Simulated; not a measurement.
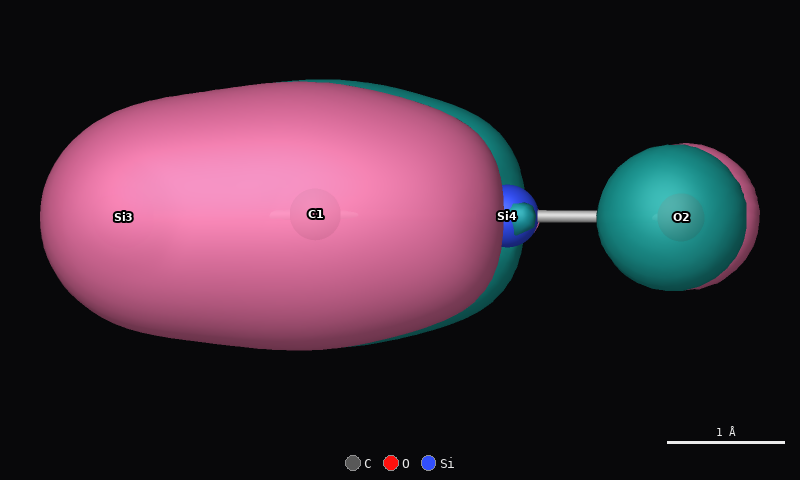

Figure 1: COSi2 (SMILES O=[Si]=C=[Si]). The HOMO at ±0.1 Å⁻³ᐟ² (teal and pink are the two phases), seen from one side.

Geometry: B3LYP-D4/def2-TZVP.

All numbers below come from isolated molecule in a Gaussian basis; Kohn-Sham density functional theory, functional PBE0.

```yaml
atoms:
  - { symbol: C, position_ang: [0.1931, -0.8491, -0.0840] }
  - { symbol: O, position_ang: [-0.0718, 2.0309, 1.2304] }
  - { symbol: Si, position_ang: [0.3231, -2.3454, -0.8084] }
  - { symbol: Si, position_ang: [0.0542, 0.6594, 0.6034] }
```

Question: What is the character of this orbital?

Answer: It lies mainly on C1 (about 50 %), Si3 (about 25 %), Si4 (about 20 %) and O2 (about 10 %); π-bonding across C1–Si3. It is one of a degenerate set, so its orientation is arbitrary. Its energy is −7.77 eV.

Time and hardware: the run behind this (4 atoms in its input) needed 3.3 s of wall time on 2 threads of Arm Neoverse V1. The host was shared with other jobs. The program was a development build.
